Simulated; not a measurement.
# A breaking trace: apex to apex contact, between Al (111) faces with pyramids, part 6 of 7

Wanted: the geometry, energy and conductance at each step of a pull.

DFT PBE, plane waves, PAW; relaxation of a junction, electrodes held but for their tips (the session's first sound run).

So far, conductance of the junction (G₀): step 3 (transmission, displacement 0 Å) 0.969; step 7 (displacement 0.6 Å) 0.990; step 9 (displacement 0.9 Å) 0.826; step 11 (displacement 1.2 Å) 0.609; step 13 (displacement 1.5 Å) 0.407.

## 14. Relaxation of the scattering region, displacement 1.9 Å

This step: DFT PBE, plane waves, PAW; relaxation of a junction, electrodes held but for their tips.

The electrodes are moved to a displacement of 1.9 Å, starting from the last relaxed geometry, with the added length put in thirds behind each tip atom and into one gap between the tips; the free atoms then relax.

The cell differs from the one that the last finished run ended in (c 24.737 → 25.137 Å).

The input, input.yaml:

```yaml
crystal:
  lattice:
    - [8.570134188, 0.0, 0.0]
    - [4.285067094, 7.4219539206, 0.0]
    - [0.0, 0.0, 25.1369467319]
  atoms:
    - { symbol: Al, position: [0.722222222, 0.722222222, 0.0] }
    - { symbol: Al, position: [0.722222222, 0.055555556, 0.0] }
    - { symbol: Al, position: [0.722222222, 0.388888889, 0.0] }
    - { symbol: Al, position: [0.055555556, 0.722222222, 0.0] }
    - { symbol: Al, position: [0.055555556, 0.055555556, 0.0] }
    - { symbol: Al, position: [0.055555556, 0.388888889, 0.0] }
    - { symbol: Al, position: [0.388888889, 0.722222222, 0.0] }
    - { symbol: Al, position: [0.388888889, 0.055555556, 0.0] }
    - { symbol: Al, position: [0.388888889, 0.388888889, 0.0] }
    - { symbol: Al, position: [0.833333333, 0.833333333, 0.092791504] }
    - { symbol: Al, position: [0.833333333, 0.166666667, 0.092791504] }
    - { symbol: Al, position: [0.833333333, 0.5, 0.092791504] }
    - { symbol: Al, position: [0.166666667, 0.833333333, 0.092791504] }
    - { symbol: Al, position: [0.166666667, 0.166666667, 0.092791504] }
    - { symbol: Al, position: [0.166666667, 0.5, 0.092791504] }
    - { symbol: Al, position: [0.5, 0.833333333, 0.092791504] }
    - { symbol: Al, position: [0.5, 0.166666667, 0.092791504] }
    - { symbol: Al, position: [0.5, 0.5, 0.092791504] }
    - { symbol: Al, position: [0.944444444, 0.944444444, 0.185583008] }
    - { symbol: Al, position: [0.944444444, 0.277777778, 0.185583008] }
    - { symbol: Al, position: [0.944444444, 0.611111111, 0.185583008] }
    - { symbol: Al, position: [0.277777778, 0.944444444, 0.185583008] }
    - { symbol: Al, position: [0.277777778, 0.277777778, 0.185583008] }
    - { symbol: Al, position: [0.277777778, 0.611111111, 0.185583008] }
    - { symbol: Al, position: [0.611111111, 0.944444444, 0.185583008] }
    - { symbol: Al, position: [0.611111111, 0.277777778, 0.185583008] }
    - { symbol: Al, position: [0.611111111, 0.611111111, 0.185583008] }
    - { symbol: Al, position: [0.387464737, 0.387464737, 0.27121032] }
    - { symbol: Al, position: [0.725070527, 0.387464737, 0.27121032] }
    - { symbol: Al, position: [0.387464737, 0.725070527, 0.27121032] }
    - { symbol: Al, position: [0.5, 0.5, 0.358831673] }
    - { symbol: Al, position: [0.5, 0.5, 0.548376823] }
    - { symbol: Al, position: [0.612535263, 0.612535263, 0.635998176] }
    - { symbol: Al, position: [0.274929473, 0.612535263, 0.635998176] }
    - { symbol: Al, position: [0.612535263, 0.274929473, 0.635998176] }
    - { symbol: Al, position: [0.388888889, 0.388888889, 0.721625488] }
    - { symbol: Al, position: [0.388888889, 0.722222222, 0.721625488] }
    - { symbol: Al, position: [0.388888889, 0.055555556, 0.721625488] }
    - { symbol: Al, position: [0.722222222, 0.388888889, 0.721625488] }
    - { symbol: Al, position: [0.722222222, 0.722222222, 0.721625488] }
    - { symbol: Al, position: [0.722222222, 0.055555556, 0.721625488] }
    - { symbol: Al, position: [0.055555556, 0.388888889, 0.721625488] }
    - { symbol: Al, position: [0.055555556, 0.722222222, 0.721625488] }
    - { symbol: Al, position: [0.055555556, 0.055555556, 0.721625488] }
    - { symbol: Al, position: [0.5, 0.5, 0.814416992] }
    - { symbol: Al, position: [0.5, 0.833333333, 0.814416992] }
    - { symbol: Al, position: [0.5, 0.166666667, 0.814416992] }
    - { symbol: Al, position: [0.833333333, 0.5, 0.814416992] }
    - { symbol: Al, position: [0.833333333, 0.833333333, 0.814416992] }
    - { symbol: Al, position: [0.833333333, 0.166666667, 0.814416992] }
    - { symbol: Al, position: [0.166666667, 0.5, 0.814416992] }
    - { symbol: Al, position: [0.166666667, 0.833333333, 0.814416992] }
    - { symbol: Al, position: [0.166666667, 0.166666667, 0.814416992] }
    - { symbol: Al, position: [0.611111111, 0.611111111, 0.907208496] }
    - { symbol: Al, position: [0.611111111, 0.944444444, 0.907208496] }
    - { symbol: Al, position: [0.611111111, 0.277777778, 0.907208496] }
    - { symbol: Al, position: [0.944444444, 0.611111111, 0.907208496] }
    - { symbol: Al, position: [0.944444444, 0.944444444, 0.907208496] }
    - { symbol: Al, position: [0.944444444, 0.277777778, 0.907208496] }
    - { symbol: Al, position: [0.277777778, 0.611111111, 0.907208496] }
    - { symbol: Al, position: [0.277777778, 0.944444444, 0.907208496] }
    - { symbol: Al, position: [0.277777778, 0.277777778, 0.907208496] }
kpoints:
  mp_grid: { grid: [2, 2, 1] }
scf:
  occupations: { method: fermi_dirac, width: 0.1 }
hamiltonian:
  xc: pbe
relax:
  constraints:
    - { sites: [0, 1, 2, 3, 4, 5, 6, 7, 8, 9, 10, 11, 12, 13, 14, 15, 16, 17, 18, 19, 20, 21, 22, 23, 24, 25, 26, 35, 36, 37, 38, 39, 40, 41, 42, 43, 44, 45, 46, 47, 48, 49, 50, 51, 52, 53, 54, 55, 56, 57, 58, 59, 60, 61] }
  f_tol: 0.05
  max_steps: 45
```

The run is started by

```sh
dft run input.yaml --threads 16 --pin off --max-ram 61440MiB --backend cuda --events-out ev --progress --plain --runs-dir out --max-vram 78GiB
```

Numbers of over 12 decimals in the logs are rounded to 6 here.

Output:

```text
[...]
Crystal: 62 atoms, lattice volume = 1598.889 Å³
Basis set: ecut = 420 eV, 31279 PW (Γ), exchange–correlation on 120×120×360 points (8 copies of the dense FFT grid, shifted against one another)
Bands: 155, of which v1, the nominal top of the filled ones, is band 93 counted from 1 (92 counted from 0)
Symmetry: 12 space group operations
[...]
k-points: 2 of 4
[...]
- { symbol: Al, position: [0.055556, 0.388889, 0.0] }
    - { symbol: Al, position: [0.388889, 0.722222, 0.0] }
    - { symbol: Al, position: [0.388889, 0.055556, 0.0] }
    - { symbol: Al, position: [0.388889, 0.388889, 0.0] }
    - { symbol: Al, position: [0.833333, 0.833333, 0.092792] }
    - { symbol: Al, position: [0.833333, 0.166667, 0.092792] }
[...]
- { symbol: Al, position: [0.944444, 0.277778, 0.907208] }
    - { symbol: Al, position: [0.277777778, 0.611111, 0.907208] }
    - { symbol: Al, position: [0.277778, 0.944444, 0.907208] }
    - { symbol: Al, position: [0.277778, 0.277778, 0.907208] }
[key lines of the parts left out:]
SCF converged after 6 iterations
```

Run time: 1.9 s. Hardware: 1 × NVIDIA GB200 with 16 threads of Arm Neoverse V2, shared host; peak memory 1.3 GiB; 4.6 s of CPU time.

The largest force component on a free atom ends at 0.036 eV/Å, under the limit of 0.05. The apex atoms end 5.04 Å apart.

## 15. Transmission between the leads, displacement 1.9 Å

This step: DFT PBE, plane waves, PAW; transmission of a junction between electrodes.

The transmission is computed for this geometry in the same way.

The input, input.yaml:

```yaml
crystal:
  lattice:
    - [8.570134188, 0.0, 0.0]
    - [4.285067094, 7.4219539206, 0.0]
    - [0.0, 0.0, 25.1369467319]
  atoms:
    - { symbol: Al, position: [0.722222222, 0.722222222, 0.0] }
    - { symbol: Al, position: [0.722222222, 0.055555556, 0.0] }
    - { symbol: Al, position: [0.722222222, 0.388888889, 0.0] }
    - { symbol: Al, position: [0.055555556, 0.722222222, 0.0] }
    - { symbol: Al, position: [0.0555555557, 0.0555555557, 0.0] }
    - { symbol: Al, position: [0.0555555557, 0.3888888887, 0.0] }
    - { symbol: Al, position: [0.388888889, 0.722222222, 0.0] }
    - { symbol: Al, position: [0.3888888887, 0.0555555557, 0.0] }
    - { symbol: Al, position: [0.388888889, 0.388888889, 0.0] }
    - { symbol: Al, position: [0.8333333333, 0.8333333333, 0.092791504] }
    - { symbol: Al, position: [0.833333333, 0.166666667, 0.092791504] }
    - { symbol: Al, position: [0.833333333, 0.5, 0.092791504] }
    - { symbol: Al, position: [0.166666667, 0.833333333, 0.092791504] }
    - { symbol: Al, position: [0.1666666667, 0.1666666667, 0.092791504] }
    - { symbol: Al, position: [0.166666667, 0.5, 0.092791504] }
    - { symbol: Al, position: [0.5, 0.833333333, 0.092791504] }
    - { symbol: Al, position: [0.5, 0.166666667, 0.092791504] }
    - { symbol: Al, position: [0.5, 0.5, 0.092791504] }
    - { symbol: Al, position: [0.9444444443, 0.9444444443, 0.185583008] }
    - { symbol: Al, position: [0.944444444, 0.277777778, 0.185583008] }
    - { symbol: Al, position: [0.9444444443, 0.6111111113, 0.185583008] }
    - { symbol: Al, position: [0.277777778, 0.944444444, 0.185583008] }
    - { symbol: Al, position: [0.277777778, 0.277777778, 0.185583008] }
    - { symbol: Al, position: [0.277777778, 0.611111111, 0.185583008] }
    - { symbol: Al, position: [0.6111111113, 0.9444444443, 0.185583008] }
    - { symbol: Al, position: [0.611111111, 0.277777778, 0.185583008] }
    - { symbol: Al, position: [0.611111111, 0.611111111, 0.185583008] }
    - { symbol: Al, position: [0.3875199867, 0.3875199867, 0.2711606354] }
    - { symbol: Al, position: [0.7249600266, 0.3875199867, 0.2711606354] }
    - { symbol: Al, position: [0.3875199867, 0.7249600266, 0.2711606354] }
    - { symbol: Al, position: [0.5, 0.5, 0.3534239596] }
    - { symbol: Al, position: [0.5, 0.5, 0.5537845364] }
    - { symbol: Al, position: [0.6124800133, 0.6124800133, 0.6360478606] }
    - { symbol: Al, position: [0.2750399734, 0.6124800133, 0.6360478606] }
    - { symbol: Al, position: [0.6124800133, 0.2750399734, 0.6360478606] }
    - { symbol: Al, position: [0.388888889, 0.388888889, 0.721625488] }
    - { symbol: Al, position: [0.388888889, 0.722222222, 0.721625488] }
    - { symbol: Al, position: [0.3888888887, 0.0555555557, 0.721625488] }
    - { symbol: Al, position: [0.722222222, 0.388888889, 0.721625488] }
    - { symbol: Al, position: [0.722222222, 0.722222222, 0.721625488] }
    - { symbol: Al, position: [0.722222222, 0.055555556, 0.721625488] }
    - { symbol: Al, position: [0.0555555557, 0.3888888887, 0.721625488] }
    - { symbol: Al, position: [0.055555556, 0.722222222, 0.721625488] }
    - { symbol: Al, position: [0.0555555557, 0.0555555557, 0.721625488] }
    - { symbol: Al, position: [0.5, 0.5, 0.814416992] }
    - { symbol: Al, position: [0.5, 0.833333333, 0.814416992] }
    - { symbol: Al, position: [0.5, 0.166666667, 0.814416992] }
    - { symbol: Al, position: [0.833333333, 0.5, 0.814416992] }
    - { symbol: Al, position: [0.8333333333, 0.8333333333, 0.814416992] }
    - { symbol: Al, position: [0.833333333, 0.166666667, 0.814416992] }
    - { symbol: Al, position: [0.166666667, 0.5, 0.814416992] }
    - { symbol: Al, position: [0.166666667, 0.833333333, 0.814416992] }
    - { symbol: Al, position: [0.1666666667, 0.1666666667, 0.814416992] }
    - { symbol: Al, position: [0.611111111, 0.611111111, 0.907208496] }
    - { symbol: Al, position: [0.6111111113, 0.9444444443, 0.907208496] }
    - { symbol: Al, position: [0.611111111, 0.277777778, 0.907208496] }
    - { symbol: Al, position: [0.9444444443, 0.6111111113, 0.907208496] }
    - { symbol: Al, position: [0.9444444443, 0.9444444443, 0.907208496] }
    - { symbol: Al, position: [0.944444444, 0.277777778, 0.907208496] }
    - { symbol: Al, position: [0.277777778, 0.611111111, 0.907208496] }
    - { symbol: Al, position: [0.277777778, 0.944444444, 0.907208496] }
    - { symbol: Al, position: [0.277777778, 0.277777778, 0.907208496] }
kpoints:
  mp_grid: { grid: [4, 4, 1] }
scf:
  occupations: { method: fermi_dirac, width: 0.1 }
hamiltonian:
  xc: pbe
output:
  transmission:
    leads: [[53, 0]]
    e_range: [-0.42, 0.42]
    de: 0.035
    kmesh: [4, 4]
  write_potential: true
  write_density: true
  volumetric_format: npy
```

Output:

```text
[...]
Crystal: 62 atoms, lattice volume = 1598.889 Å³
Basis set: ecut = 420 eV, 31279 PW (Γ)
Bands: 155, of which v1, the nominal top of the filled ones, is band 93 counted from 1 (92 counted from 0)
Symmetry: 12 space group operations
[...]
k-points: 4 of 16
[...]
SCF converged after 7 iterations
[...]
--- Transmission ---
  basis      : 559 plane waves across, 32 finite elements along
  points     : 4, standing for a mesh of 4 x 4
  on the GPU : 4 of these points
[...]
filled         : 9.2 meV over the level at which it is neutral
    channels       : 1.206250e1 a spin
[...]
junction   : crystal 0 to crystal 0, -0.47 to 22.34 Å
    transmission   : 2.134955e-1 a spin
[...]
resistance     : 3.8644e-2 Ω µm² beyond half of each lead's own
```

Elapsed: 43 s, on 1 × NVIDIA GB200 with 16 threads; peak memory 4.6 GiB; 5.6 min of CPU time.

Transmission, one spin against energy, zero at the Fermi level:

| energy (eV) | transmission, one spin |
| --- | --- |
| -0.420 | 0.212 |
| -0.315 | 0.212 |
| -0.245 | 0.209 |
| -0.140 | 0.198 |
| -0.035 | 0.225 |
| 0.000 | 0.213 |
| 0.035 | 0.199 |
| 0.140 | 0.171 |
| 0.245 | 0.170 |
| 0.315 | 0.179 |
| 0.420 | 0.160 |

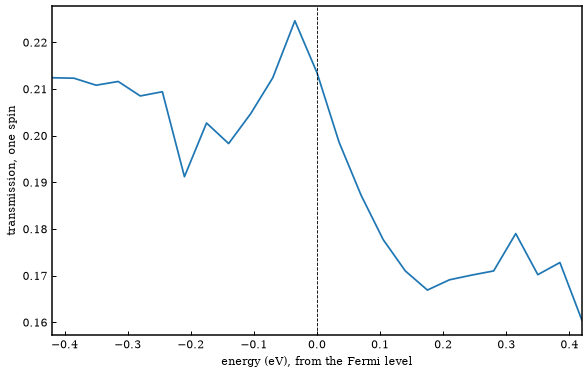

Transmission, one spin, plotted against energy.

The conductance is 0.209 G₀. The conductance is 0.51 times that of the last run that gave one. The lead's Hamiltonian steps by 25.5 meV, which the program calls too much for a lead. The largest term of the program's error estimate is 62 %, from the k-mesh.

## 16. Relaxation of the scattering region, displacement 2.4 Å

This step: DFT PBE, plane waves, PAW; relaxation of a junction, electrodes held but for their tips.

The electrodes are moved to a displacement of 2.4 Å, starting from the last relaxed geometry, with the added length put in thirds behind each tip atom and into one gap between the tips; the free atoms then relax.

The cell differs from the one that the last finished run ended in (c 25.137 → 25.637 Å).

The input, input.yaml:

```yaml
crystal:
  lattice:
    - [8.570134188, 0.0, 0.0]
    - [4.285067094, 7.4219539206, 0.0]
    - [0.0, 0.0, 25.6369467319]
  atoms:
    - { symbol: Al, position: [0.722222222, 0.722222222, 0.0] }
    - { symbol: Al, position: [0.722222222, 0.055555556, 0.0] }
    - { symbol: Al, position: [0.722222222, 0.388888889, 0.0] }
    - { symbol: Al, position: [0.055555556, 0.722222222, 0.0] }
    - { symbol: Al, position: [0.055555556, 0.055555556, 0.0] }
    - { symbol: Al, position: [0.055555556, 0.388888889, 0.0] }
    - { symbol: Al, position: [0.388888889, 0.722222222, 0.0] }
    - { symbol: Al, position: [0.388888889, 0.055555556, 0.0] }
    - { symbol: Al, position: [0.388888889, 0.388888889, 0.0] }
    - { symbol: Al, position: [0.833333333, 0.833333333, 0.090981782] }
    - { symbol: Al, position: [0.833333333, 0.166666667, 0.090981782] }
    - { symbol: Al, position: [0.833333333, 0.5, 0.090981782] }
    - { symbol: Al, position: [0.166666667, 0.833333333, 0.090981782] }
    - { symbol: Al, position: [0.166666667, 0.166666667, 0.090981782] }
    - { symbol: Al, position: [0.166666667, 0.5, 0.090981782] }
    - { symbol: Al, position: [0.5, 0.833333333, 0.090981782] }
    - { symbol: Al, position: [0.5, 0.166666667, 0.090981782] }
    - { symbol: Al, position: [0.5, 0.5, 0.090981782] }
    - { symbol: Al, position: [0.944444444, 0.944444444, 0.181963564] }
    - { symbol: Al, position: [0.944444444, 0.277777778, 0.181963564] }
    - { symbol: Al, position: [0.944444444, 0.611111111, 0.181963564] }
    - { symbol: Al, position: [0.277777778, 0.944444444, 0.181963564] }
    - { symbol: Al, position: [0.277777778, 0.277777778, 0.181963564] }
    - { symbol: Al, position: [0.277777778, 0.611111111, 0.181963564] }
    - { symbol: Al, position: [0.611111111, 0.944444444, 0.181963564] }
    - { symbol: Al, position: [0.611111111, 0.277777778, 0.181963564] }
    - { symbol: Al, position: [0.611111111, 0.611111111, 0.181963564] }
    - { symbol: Al, position: [0.387519987, 0.387519987, 0.265872162] }
    - { symbol: Al, position: [0.724960027, 0.387519987, 0.265872162] }
    - { symbol: Al, position: [0.387519987, 0.724960027, 0.265872162] }
    - { symbol: Al, position: [0.5, 0.5, 0.35303213] }
    - { symbol: Al, position: [0.5, 0.5, 0.555986088] }
    - { symbol: Al, position: [0.612480013, 0.612480013, 0.643146056] }
    - { symbol: Al, position: [0.275039973, 0.612480013, 0.643146056] }
    - { symbol: Al, position: [0.612480013, 0.275039973, 0.643146056] }
    - { symbol: Al, position: [0.388888889, 0.388888889, 0.727054655] }
    - { symbol: Al, position: [0.388888889, 0.722222222, 0.727054655] }
    - { symbol: Al, position: [0.388888889, 0.055555556, 0.727054655] }
    - { symbol: Al, position: [0.722222222, 0.388888889, 0.727054655] }
    - { symbol: Al, position: [0.722222222, 0.722222222, 0.727054655] }
    - { symbol: Al, position: [0.722222222, 0.055555556, 0.727054655] }
    - { symbol: Al, position: [0.055555556, 0.388888889, 0.727054655] }
    - { symbol: Al, position: [0.055555556, 0.722222222, 0.727054655] }
    - { symbol: Al, position: [0.055555556, 0.055555556, 0.727054655] }
    - { symbol: Al, position: [0.5, 0.5, 0.818036436] }
    - { symbol: Al, position: [0.5, 0.833333333, 0.818036436] }
    - { symbol: Al, position: [0.5, 0.166666667, 0.818036436] }
    - { symbol: Al, position: [0.833333333, 0.5, 0.818036436] }
    - { symbol: Al, position: [0.833333333, 0.833333333, 0.818036436] }
    - { symbol: Al, position: [0.833333333, 0.166666667, 0.818036436] }
    - { symbol: Al, position: [0.166666667, 0.5, 0.818036436] }
    - { symbol: Al, position: [0.166666667, 0.833333333, 0.818036436] }
    - { symbol: Al, position: [0.166666667, 0.166666667, 0.818036436] }
    - { symbol: Al, position: [0.611111111, 0.611111111, 0.909018218] }
    - { symbol: Al, position: [0.611111111, 0.944444444, 0.909018218] }
    - { symbol: Al, position: [0.611111111, 0.277777778, 0.909018218] }
    - { symbol: Al, position: [0.944444444, 0.611111111, 0.909018218] }
    - { symbol: Al, position: [0.944444444, 0.944444444, 0.909018218] }
    - { symbol: Al, position: [0.944444444, 0.277777778, 0.909018218] }
    - { symbol: Al, position: [0.277777778, 0.611111111, 0.909018218] }
    - { symbol: Al, position: [0.277777778, 0.944444444, 0.909018218] }
    - { symbol: Al, position: [0.277777778, 0.277777778, 0.909018218] }
kpoints:
  mp_grid: { grid: [2, 2, 1] }
scf:
  occupations: { method: fermi_dirac, width: 0.1 }
hamiltonian:
  xc: pbe
relax:
  constraints:
    - { sites: [0, 1, 2, 3, 4, 5, 6, 7, 8, 9, 10, 11, 12, 13, 14, 15, 16, 17, 18, 19, 20, 21, 22, 23, 24, 25, 26, 35, 36, 37, 38, 39, 40, 41, 42, 43, 44, 45, 46, 47, 48, 49, 50, 51, 52, 53, 54, 55, 56, 57, 58, 59, 60, 61] }
  f_tol: 0.05
  max_steps: 45
```

Output:

```text
[...]
Crystal: 62 atoms, lattice volume = 1630.693 Å³
Basis set: ecut = 420 eV, 31879 PW (Γ), exchange–correlation on 120×120×360 points (8 copies of the dense FFT grid, shifted against one another)
Bands: 155, of which v1, the nominal top of the filled ones, is band 93 counted from 1 (92 counted from 0)
Symmetry: 12 space group operations
[...]
k-points: 2 of 4
[...]
- { symbol: Al, position: [0.388889, 0.055556, 1.4516126707922189e-10] }
    - { symbol: Al, position: [0.388889, 0.388889, 1.4516126707922189e-10] }
    - { symbol: Al, position: [0.833333, 0.833333, 0.090982] }
    - { symbol: Al, position: [0.833333, 0.166667, 0.090982] }
    - { symbol: Al, position: [0.833333, 0.500000, 0.090982] }
[...]
- { symbol: Al, position: [0.944444, 0.277778, 0.909018] }
    - { symbol: Al, position: [0.277777778, 0.611111, 0.909018] }
    - { symbol: Al, position: [0.277778, 0.944444, 0.909018] }
    - { symbol: Al, position: [0.277778, 0.277778, 0.909018] }
[key lines of the parts left out:]
SCF converged after 6 iterations
```

Wall time 2.5 s (1 × NVIDIA GB200 with 16 threads); peak memory 1.3 GiB.

The largest force component on a free atom ends at 0.035 eV/Å, under the limit of 0.05. The apex atoms end 5.51 Å apart.

## 17. Side by side

Times are for 1 × NVIDIA GB200 with 16 threads of Arm Neoverse V2, shared host. The series side by side:

| no. | displacement (Å) | energy at zero smearing less the lowest (eV) | time | memory (GiB) |
| --- | --- | --- | --- | --- |
| 1 | 0 | 0 | 1.8 s | 1.3 |
| 2 | 0.3 | 0.2563 | 1.9 s | 1.3 |
| 3 | 0.6 | 0.4704 | 1.6 s | 1.2 |
| 4 | 0.9 | 0.6122 | 1.7 s | 1.3 |
| 5 | 1.2 | 0.6927 | 1.8 s | 1.3 |
| 6 | 1.5 | 0.7332 | 1.7 s | 1.3 |
| 7 | 1.9 | 0.7544 | 1.9 s | 1.3 |
| 8 | 2.4 | 0.7564 | 2.5 s | 1.3 |

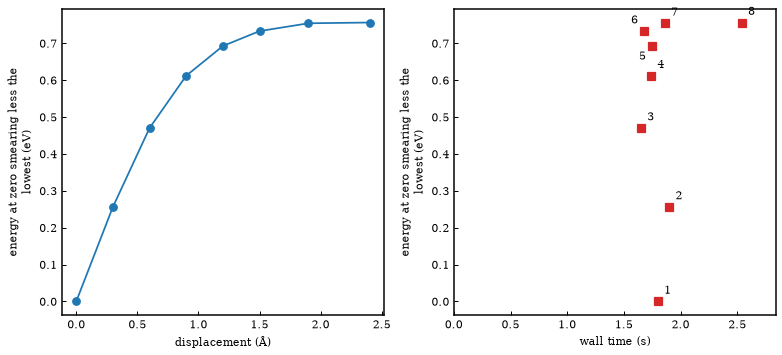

The series as plots; the last panel sets the first result against cost, with the runs numbered as in the table.

(Continued in part 7 of 7.)

[Logs are printed without paths, hosts, clocks, repeated set-up lines and the standing remarks that a program may print on its own settings, such as how far it seeks lower states.]

[Hosts, paths, dates, database ids (printed as entryN), source tags and the programs' standing remarks are cut or masked in the printed files.]
